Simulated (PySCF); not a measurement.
Run report: CH8BClSi2, geometry relaxation

CH8BClSi2, computed with PBE0-D3(BJ)/def2-SVP geometry optimisation, gas phase (PySCF 2.14.0).

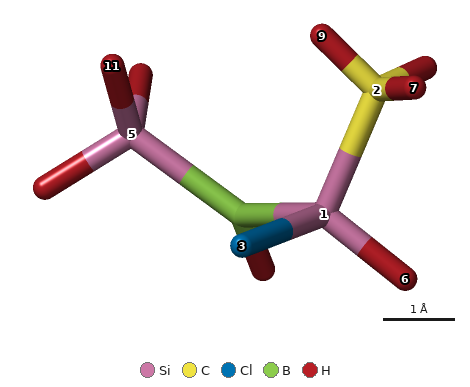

The starting structure (stick view, seen at a tilt; atoms are numbered from 1 in the order of the input).

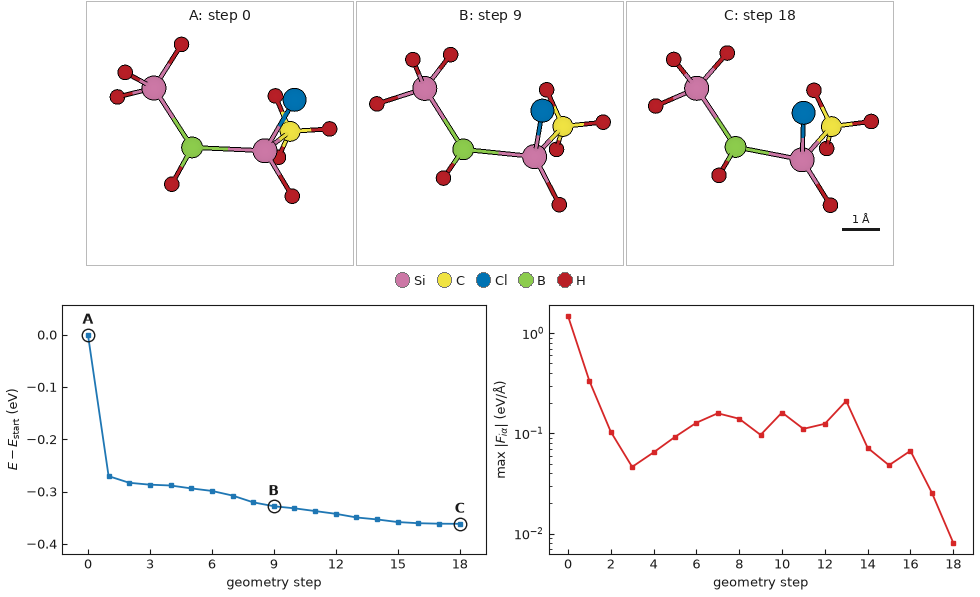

Frames of the relaxation (ball-and-stick view, seen at a tilt) above the curves, on which the letters mark them (steps are counted from 0).

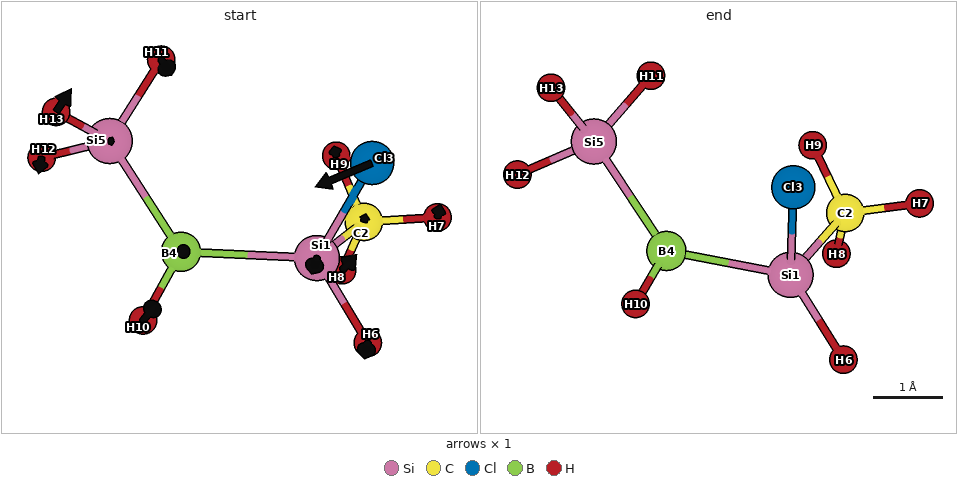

Before (left) and after (right) the relaxation, at one scale (ball-and-stick view, seen at a tilt). The black arrows give the displacements, at true length. Cl3 moves most after the best rigid fit: 0.91 Å. Largest moves by element: Cl 0.91 Å, H 0.81 Å, Si 0.44 Å, B 0.25 Å, C 0.14 Å. Among the contacts that change: Si1–Cl3 2.073 → 2.175 Å, Si1–C2 1.941 → 1.863 Å, B4–Si5 1.944 → 2.008 Å, Si5–H13 1.444 → 1.497 Å. Among the angles that change: Cl3–Si1–B4 108.8° → 68.3°, C2–Si1–B4 112.5° → 125.0°, C2–Si1–H6 104.2° → 111.1°. The energy falls by 0.362 eV in 18 geometry steps. The largest force component goes from 1.5 to 0.0081 eV/Å. (Atoms are counted from 1 in the order of the input.)

These pictures come from the run below.

### Input file
```
{"job": {"xc": "PBE0", "basis": "def2-SVP", "d3": "d3bj", "grid": 2, "kind": "geom", "shake": 0.01}, "charge": 0, "multiplicity": 1}
Si    -1.003673    -0.922592     0.170782
C     -1.878675     0.808668     0.230218
Cl    -1.230668    -1.570986    -1.784961
B      0.926268    -0.809506     0.584306
Si     2.182947     0.303546    -0.395897
H     -1.906379    -1.807581     0.917976
H     -2.892240     0.758212    -0.112267
H     -1.870428     1.215859     1.238080
H     -1.354904     1.537418    -0.376685
H      1.302469    -1.466182     1.483150
H      1.630711     1.143440    -1.455758
H      2.869874     1.260367     0.523597
H      3.234909    -0.468034    -1.015137
```

The first line tells a small driver script what to run in PySCF; the rest is the geometry in Å.

Run as:
```bash
OMP_NUM_THREADS=1 python <driver script> task.json out
```

### The program's output
```
step   0  E = -1106.10529896  max force = 0.028992
step   1  E = -1106.11523505  max force = 0.006516
step   2  E = -1106.11570318  max force = 0.002022
step   3  E = -1106.11583640  max force = 0.000900
step   4  E = -1106.11589355  max force = 0.001256
step   5  E = -1106.11609773  max force = 0.001793
step   6  E = -1106.11627532  max force = 0.002484
step   7  E = -1106.11660080  max force = 0.003089
step   8  E = -1106.11707682  max force = 0.002723
step   9  E = -1106.11735141  max force = 0.001879
step  10  E = -1106.11749801  max force = 0.003142
step  11  E = -1106.11769040  max force = 0.002159
step  12  E = -1106.11788365  max force = 0.002423
step  13  E = -1106.11814058  max force = 0.004100
step  14  E = -1106.11827981  max force = 0.001397
step  15  E = -1106.11846337  max force = 0.000935
step  16  E = -1106.11854453  max force = 0.001302
step  17  E = -1106.11857846  max force = 0.000497
step  18  E = -1106.11858802  max force = 0.000157
optimisation converged
```

### Trajectory as extended XYZ (Å, eV, eV/Å), 17 of the 19 frames kept, from step=0 to step=18
```
13
Properties=species:S:1:pos:R:3:forces:R:3 step=0 energy=-30098.65827
Si   -1.0037   -0.9226    0.1708   -1.4238   1.4908  -0.3218
C    -1.8787    0.8087    0.2302    1.4284  -0.8093   0.3722
Cl   -1.2307   -1.5710   -1.7850    0.2556  -0.1836  -0.4450
B     0.9263   -0.8095    0.5843   -0.6302  -0.3122   0.0511
Si    2.1829    0.3035   -0.3959    0.2678   0.9969   0.0603
H    -1.9064   -1.8076    0.9180    0.0330  -0.4414   0.4604
H    -2.8922    0.7582   -0.1123   -0.9913  -0.2707  -0.3279
H    -1.8704    1.2159    1.2381   -0.0923   0.0683   0.5853
H    -1.3549    1.5374   -0.3767    0.3598   0.3072  -0.5052
H     1.3025   -1.4662    1.4831    0.4664  -0.4197   0.6749
H     1.6307    1.1434   -1.4558   -0.4384   0.3251  -0.4864
H     2.8699    1.2604    0.5236    0.0120   0.0058   0.2589
H     3.2349   -0.4680   -1.0151    0.7529  -0.7571  -0.3769
13
Properties=species:S:1:pos:R:3:forces:R:3 step=1 energy=-30098.92864
Si   -1.1996   -1.0102    0.2972    0.3351  -0.1837  -0.0346
C    -1.9814    0.6857    0.3738   -0.2110   0.1117  -0.0767
Cl   -1.1805   -1.7033   -1.6974   -0.0323   0.0890   0.2145
B     0.7770   -1.0182    0.7068   -0.2228   0.0405   0.0593
Si    2.0660    0.0937   -0.3566   -0.0503  -0.0221   0.0448
H    -1.9764   -2.0110    1.0941   -0.0976   0.0905  -0.0922
H    -3.0267    0.6341    0.0231    0.0747   0.0259   0.0302
H    -1.9878    1.0835    1.4017    0.0063  -0.0888   0.0233
H    -1.4433    1.4072   -0.2606    0.0279  -0.0791  -0.0292
H     1.2136   -1.7050    1.6018    0.0576  -0.0360  -0.0314
H     1.4277    0.9020   -1.4392    0.0289   0.0325  -0.0090
H     2.7413    1.0241    0.6105    0.0158   0.0186  -0.0504
H     3.1088   -0.7928   -0.9567    0.0678   0.0012  -0.0486
13
Properties=species:S:1:pos:R:3:forces:R:3 step=2 energy=-30098.94138
Si   -1.1897   -1.0148    0.3079    0.1040  -0.0766   0.0067
C    -1.9688    0.6837    0.3699   -0.0693   0.0637  -0.0341
Cl   -1.1539   -1.6923   -1.6825    0.0040   0.0184   0.0725
B     0.7762   -1.0275    0.7340   -0.0874   0.0211   0.0168
Si    2.0452    0.0930   -0.3543    0.0053  -0.0262   0.0205
H    -2.0126   -1.9962    1.0760   -0.0551   0.0150  -0.0293
H    -3.0058    0.6443    0.0006    0.0196  -0.0042   0.0055
H    -1.9884    1.0686    1.4022    0.0059  -0.0219   0.0088
H    -1.4070    1.3942   -0.2551    0.0131  -0.0139  -0.0012
H     1.2267   -1.7220    1.6171    0.0371  -0.0056  -0.0415
H     1.3899    0.9030   -1.4263    0.0029   0.0085   0.0020
H     2.7365    1.0344    0.5893    0.0132   0.0125  -0.0163
H     3.0905   -0.7783   -0.9803    0.0068   0.0092  -0.0103
13
Properties=species:S:1:pos:R:3:forces:R:3 step=3 energy=-30098.94501
Si   -1.1854   -1.0192    0.3203   -0.0422   0.0259   0.0463
C    -1.9603    0.6853    0.3649    0.0243  -0.0086  -0.0054
Cl   -1.1285   -1.6948   -1.6646    0.0255  -0.0253  -0.0285
B     0.7757   -1.0337    0.7517   -0.0148   0.0018  -0.0110
Si    2.0310    0.0940   -0.3500    0.0139   0.0090   0.0065
H    -2.0430   -1.9880    1.0661   -0.0038  -0.0001   0.0027
H    -2.9903    0.6507   -0.0207   -0.0083  -0.0086  -0.0058
H    -1.9923    1.0659    1.3984   -0.0006   0.0090  -0.0011
H    -1.3806    1.3882   -0.2522    0.0005   0.0094   0.0102
H     1.2431   -1.7384    1.6167    0.0205  -0.0075  -0.0211
H     1.3583    0.9127   -1.4049   -0.0055   0.0012   0.0023
H     2.7438    1.0354    0.5778    0.0036  -0.0037  -0.0007
H     3.0672   -0.7680   -1.0051   -0.0132  -0.0024   0.0057
13
Properties=species:S:1:pos:R:3:forces:R:3 step=4 energy=-30098.94656
Si   -1.1846   -1.0201    0.3295   -0.0646   0.0441   0.0550
C    -1.9540    0.6875    0.3591    0.0340  -0.0272  -0.0029
Cl   -1.1108   -1.7068   -1.6507    0.0303  -0.0302  -0.0467
B     0.7755   -1.0391    0.7590    0.0078  -0.0026  -0.0196
Si    2.0210    0.0976   -0.3458    0.0102   0.0200   0.0029
H    -2.0564   -1.9818    1.0681    0.0088  -0.0008   0.0143
H    -2.9804    0.6534   -0.0357   -0.0108  -0.0011  -0.0060
H    -1.9936    1.0718    1.3910   -0.0040   0.0108  -0.0029
H    -1.3656    1.3854   -0.2553   -0.0037   0.0119   0.0083
H     1.2549   -1.7544    1.6082    0.0075  -0.0112  -0.0142
H     1.3366    0.9301   -1.3824   -0.0042  -0.0004   0.0030
H     2.7527    1.0277    0.5785    0.0014  -0.0065   0.0038
H     3.0436   -0.7614   -1.0252   -0.0125  -0.0068   0.0050
13
Properties=species:S:1:pos:R:3:forces:R:3 step=6 energy=-30098.95695
Si   -1.1881   -1.0106    0.4295   -0.0812   0.0918   0.0965
C    -1.9244    0.7043    0.2860    0.0051  -0.0965  -0.0208
Cl   -0.9624   -1.8655   -1.4804    0.0528  -0.0079  -0.0725
B     0.7740   -1.0845    0.7838    0.1277   0.0342  -0.0926
Si    1.9606    0.1436   -0.2958   -0.0303   0.0273  -0.0041
H    -2.1362   -1.9033    1.1596    0.0561  -0.0025   0.0654
H    -2.9252    0.6514   -0.1686   -0.0067   0.0389  -0.0002
H    -2.0216    1.1563    1.2865   -0.0139  -0.0006  -0.0031
H    -1.2850    1.3528   -0.3305   -0.0149   0.0059  -0.0099
H     1.3394   -1.9229    1.4445   -0.1025  -0.0633   0.0358
H     1.2153    1.1610   -1.1019    0.0124  -0.0065  -0.0071
H     2.8962    0.8857    0.6127   -0.0117  -0.0147   0.0245
H     2.7960   -0.6785   -1.2271    0.0070  -0.0062  -0.0120
13
Properties=species:S:1:pos:R:3:forces:R:3 step=7 energy=-30098.96581
Si   -1.1958   -0.9842    0.4905   -0.0126   0.0483   0.1299
C    -1.9513    0.7068    0.2452   -0.0348  -0.0710  -0.0352
Cl   -0.8999   -1.9481   -1.3661    0.0424   0.0253  -0.0701
B     0.7711   -1.0892    0.7589    0.1588   0.0536  -0.1236
Si    1.9753    0.1653   -0.2715   -0.0746   0.0075  -0.0076
H    -2.1386   -1.8503    1.2582    0.0522  -0.0004   0.0525
H    -2.9477    0.6185   -0.2146    0.0065   0.0389   0.0038
H    -2.0659    1.2080    1.2203   -0.0087  -0.0102   0.0006
H    -1.3152    1.3348   -0.3950   -0.0015  -0.0019  -0.0169
H     1.3437   -2.0044    1.3008   -0.1464  -0.0811   0.0708
H     1.2595    1.3021   -0.9328    0.0111  -0.0030  -0.0138
H     3.0183    0.7533    0.6318   -0.0156  -0.0129   0.0308
H     2.6853   -0.6227   -1.3272    0.0233   0.0068  -0.0213
13
Properties=species:S:1:pos:R:3:forces:R:3 step=8 energy=-30098.97876
Si   -1.2002   -0.9504    0.5269    0.0777  -0.0127   0.1268
C    -2.0038    0.7050    0.2274   -0.0874   0.0030  -0.0462
Cl   -0.8727   -1.9700   -1.3051    0.0125   0.0423  -0.0205
B     0.7681   -1.0734    0.7112    0.1400   0.0204  -0.0883
Si    2.0198    0.1693   -0.2697   -0.0887  -0.0242  -0.0145
H    -2.0871   -1.8185    1.3565    0.0004   0.0114  -0.0057
H    -3.0067    0.5795   -0.2102    0.0207   0.0197   0.0068
H    -2.1162    1.2415    1.1840    0.0016  -0.0166   0.0071
H    -1.3976    1.3272   -0.4468    0.0178  -0.0198  -0.0122
H     1.2974   -2.0437    1.2013   -0.1190  -0.0491   0.0558
H     1.3650    1.3818   -0.8562    0.0018  -0.0017  -0.0083
H     3.1011    0.6375    0.6578   -0.0095   0.0050   0.0185
H     2.6717   -0.5957   -1.3787    0.0322   0.0224  -0.0192
13
Properties=species:S:1:pos:R:3:forces:R:3 step=9 energy=-30098.98623
Si   -1.1927   -0.9387    0.5341    0.0571   0.0056   0.0966
C    -2.0161    0.7053    0.2284   -0.0732   0.0334  -0.0318
Cl   -0.8608   -1.9467   -1.3078    0.0026   0.0166   0.0243
B     0.7733   -1.0763    0.6955    0.0606  -0.0093  -0.0474
Si    2.0267    0.1618   -0.2803   -0.0141  -0.0498  -0.0080
H    -2.0526   -1.8141    1.3838   -0.0382   0.0028  -0.0398
H    -3.0220    0.5746   -0.2001    0.0159  -0.0078   0.0042
H    -2.1238    1.2487    1.1815    0.0072  -0.0075   0.0050
H    -1.4191    1.3250   -0.4569    0.0173  -0.0196   0.0018
H     1.2584   -2.0616    1.2031   -0.0456  -0.0086  -0.0047
H     1.3768    1.3753   -0.8698   -0.0118  -0.0063   0.0006
H     3.0884    0.6267    0.6721   -0.0003   0.0230  -0.0008
H     2.7022   -0.5901   -1.3853    0.0226   0.0276  -0.0001
13
Properties=species:S:1:pos:R:3:forces:R:3 step=10 energy=-30098.99022
Si   -1.1822   -0.9129    0.5748   -0.0006   0.0026   0.1616
C    -2.0257    0.7080    0.2103   -0.0063   0.0487  -0.0208
Cl   -0.8022   -1.9590   -1.2426    0.0063   0.0062  -0.0066
B     0.7778   -1.0956    0.6775   -0.0121  -0.0508  -0.1168
Si    2.0270    0.1597   -0.2765    0.0493  -0.0489  -0.0034
H    -2.0413   -1.7731    1.4398   -0.0465  -0.0203  -0.0519
H    -3.0275    0.5573   -0.2195    0.0060  -0.0311  -0.0004
H    -2.1428    1.2790    1.1461    0.0091   0.0038  -0.0029
H    -1.4270    1.3085   -0.4904    0.0049   0.0023   0.0096
H     1.2183   -2.1279    1.1291   -0.0014   0.0427   0.0271
H     1.3788    1.4117   -0.7820   -0.0225  -0.0060  -0.0020
H     3.1167    0.5642    0.6726   -0.0016   0.0286  -0.0074
H     2.6690   -0.5300   -1.4408    0.0153   0.0223   0.0140
13
Properties=species:S:1:pos:R:3:forces:R:3 step=11 energy=-30098.99546
Si   -1.1774   -0.9132    0.5820   -0.0319   0.1110   0.0960
C    -2.0175    0.7126    0.2226    0.0592   0.0199   0.0137
Cl   -0.7993   -1.9275   -1.2542    0.0316  -0.0532  -0.0156
B     0.7838   -1.1150    0.6649   -0.1089  -0.0542  -0.0355
Si    2.0263    0.1442   -0.2908    0.0449  -0.0004   0.0073
H    -2.0532   -1.7777    1.4258   -0.0097  -0.0372  -0.0365
H    -3.0170    0.5665   -0.2119   -0.0155  -0.0326  -0.0062
H    -2.1334    1.2808    1.1602    0.0008   0.0170  -0.0109
H    -1.4099    1.3078   -0.4749   -0.0088   0.0204   0.0125
H     1.1920   -2.1435    1.1511    0.0704   0.0078  -0.0350
H     1.3395    1.3596   -0.8330   -0.0178  -0.0001  -0.0113
H     3.0661    0.6177    0.6837   -0.0099   0.0101  -0.0074
H     2.7388   -0.5223   -1.4270   -0.0043  -0.0085   0.0290
13
Properties=species:S:1:pos:R:3:forces:R:3 step=12 energy=-30099.00072
Si   -1.1733   -0.9075    0.5994   -0.0530   0.1246   0.1129
C    -2.0030    0.7210    0.2240    0.0661  -0.0097   0.0156
Cl   -0.7665   -1.9275   -1.2312    0.0404  -0.0567  -0.0473
B     0.7824   -1.1383    0.6562   -0.0970  -0.0570  -0.0408
Si    2.0125    0.1386   -0.2924    0.0233   0.0221   0.0119
H    -2.0685   -1.7736    1.4210    0.0021  -0.0273  -0.0248
H    -2.9972    0.5709   -0.2213   -0.0163  -0.0137  -0.0050
H    -2.1280    1.2947    1.1569   -0.0064   0.0110  -0.0075
H    -1.3854    1.3113   -0.4688   -0.0124   0.0159   0.0067
H     1.1852   -2.1748    1.1285    0.0677   0.0101  -0.0264
H     1.2977    1.3401   -0.8318   -0.0035  -0.0041  -0.0154
H     3.0364    0.6373    0.6861   -0.0095   0.0051   0.0013
H     2.7464   -0.5023   -1.4284   -0.0016  -0.0202   0.0187
13
Properties=species:S:1:pos:R:3:forces:R:3 step=14 energy=-30099.01150
Si   -1.1703   -0.8978    0.6334    0.0207   0.0449   0.0422
C    -1.9517    0.7551    0.2608   -0.0375  -0.0718  -0.0097
Cl   -0.6975   -1.9107   -1.2080    0.0589  -0.0251  -0.0453
B     0.7679   -1.2117    0.6106   -0.0105   0.0337   0.0406
Si    1.9670    0.1178   -0.3058   -0.0654   0.0371  -0.0219
H    -2.1205   -1.7947    1.3537    0.0121   0.0323   0.0375
H    -2.9332    0.6109   -0.2168    0.0085   0.0555   0.0066
H    -2.1020    1.3217    1.1940   -0.0168  -0.0198   0.0156
H    -1.3085    1.3502   -0.4029    0.0012  -0.0180  -0.0167
H     1.2035   -2.2346    1.0813   -0.0282  -0.0323  -0.0487
H     1.1810    1.2084   -0.9732    0.0428  -0.0065  -0.0069
H     2.8523    0.7783    0.7101   -0.0072  -0.0095   0.0258
H     2.8508   -0.5030   -1.3389    0.0215  -0.0204  -0.0190
13
Properties=species:S:1:pos:R:3:forces:R:3 step=15 energy=-30099.01649
Si   -1.1706   -0.8815    0.6448    0.0024   0.0309   0.0481
C    -1.9890    0.7482    0.2564   -0.0021  -0.0292  -0.0127
Cl   -0.6920   -1.9103   -1.1911    0.0357  -0.0021  -0.0311
B     0.7655   -1.1911    0.5907   -0.0202  -0.0180  -0.0049
Si    1.9980    0.1179   -0.3088   -0.0440   0.0238  -0.0127
H    -2.0948   -1.7779    1.3986    0.0066   0.0113   0.0137
H    -2.9752    0.5890   -0.2056    0.0021   0.0199   0.0013
H    -2.1352    1.3233    1.1852   -0.0046  -0.0079   0.0073
H    -1.3632    1.3431   -0.4243    0.0025  -0.0016  -0.0051
H     1.1761   -2.2321    1.0438    0.0071  -0.0059  -0.0073
H     1.2533    1.2502   -0.9517    0.0154  -0.0002  -0.0087
H     2.9089    0.7230    0.7197   -0.0093  -0.0065   0.0125
H     2.8570   -0.5117   -1.3594    0.0083  -0.0145  -0.0003
13
Properties=species:S:1:pos:R:3:forces:R:3 step=16 energy=-30099.01870
Si   -1.1629   -0.8664    0.6685   -0.0292   0.0251   0.0670
C    -1.9865    0.7563    0.2666    0.0063  -0.0099  -0.0221
Cl   -0.6465   -1.8948   -1.1702   -0.0147  -0.0228  -0.0574
B     0.7588   -1.2135    0.5596    0.0023  -0.0338  -0.0496
Si    1.9899    0.1078   -0.3192   -0.0030   0.0281   0.0393
H    -2.0933   -1.7684    1.4073    0.0022  -0.0011   0.0041
H    -2.9704    0.5940   -0.1986   -0.0002   0.0091   0.0000
H    -2.1387    1.3344    1.1927    0.0006  -0.0043   0.0052
H    -1.3586    1.3494   -0.4137    0.0000   0.0049   0.0015
H     1.1546   -2.2635    1.0043    0.0275   0.0182   0.0219
H     1.2427    1.2194   -0.9947    0.0049  -0.0020  -0.0069
H     2.8523    0.7420    0.7337    0.0039   0.0033  -0.0030
H     2.8976   -0.5067   -1.3380   -0.0007  -0.0148   0.0002
13
Properties=species:S:1:pos:R:3:forces:R:3 step=17 energy=-30099.01962
Si   -1.1653   -0.8694    0.6667   -0.0149   0.0017   0.0256
C    -1.9842    0.7565    0.2689   -0.0009  -0.0035  -0.0147
Cl   -0.6590   -1.8980   -1.1772    0.0008  -0.0046  -0.0190
B     0.7571   -1.2152    0.5546   -0.0004  -0.0121  -0.0207
Si    1.9885    0.1098   -0.3186   -0.0029   0.0097   0.0093
H    -2.0965   -1.7707    1.4054    0.0035   0.0025   0.0079
H    -2.9697    0.5999   -0.1948    0.0011   0.0054   0.0000
H    -2.1327    1.3321    1.1972    0.0004  -0.0017   0.0034
H    -1.3556    1.3499   -0.4106    0.0016   0.0014   0.0025
H     1.1633   -2.2599    1.0025    0.0077   0.0064   0.0072
H     1.2460    1.2141   -1.0110    0.0031  -0.0012  -0.0023
H     2.8392    0.7531    0.7382   -0.0007  -0.0001   0.0004
H     2.9075   -0.5123   -1.3230    0.0015  -0.0040   0.0004
13
Properties=species:S:1:pos:R:3:forces:R:3 step=18 energy=-30099.01988
Si   -1.1659   -0.8689    0.6707   -0.0043  -0.0081  -0.0032
C    -1.9821    0.7582    0.2723   -0.0020   0.0011  -0.0042
Cl   -0.6614   -1.8982   -1.1781   -0.0004   0.0024   0.0019
B     0.7538   -1.2214    0.5416   -0.0008   0.0009  -0.0046
Si    1.9864    0.1091   -0.3207    0.0027  -0.0020  -0.0005
H    -2.0972   -1.7698    1.4097    0.0023   0.0024   0.0057
H    -2.9689    0.6059   -0.1901    0.0009   0.0001  -0.0008
H    -2.1278    1.3333    1.2016    0.0003   0.0004   0.0004
H    -1.3524    1.3506   -0.4071    0.0023  -0.0002   0.0027
H     1.1640   -2.2638    0.9911   -0.0005   0.0011   0.0021
H     1.2485    1.2040   -1.0323   -0.0007  -0.0002   0.0002
H     2.8159    0.7643    0.7458   -0.0005  -0.0004   0.0002
H     2.9259   -0.5133   -1.3062    0.0008   0.0025   0.0001
```

### Results in brief

| quantity | value |
| --- | --- |
| outcome | converged |
| total energy | −1106.118588 hartree |
| dipole moment | 2.70 D |
| point group | C1 |
| hardware | 1 CPU thread, shared host |
| wall time | 88 s |
| peak memory | 0.6 GiB |

Hardware used: one thread of AMD EPYC 9R45. The machine was shared with other jobs.
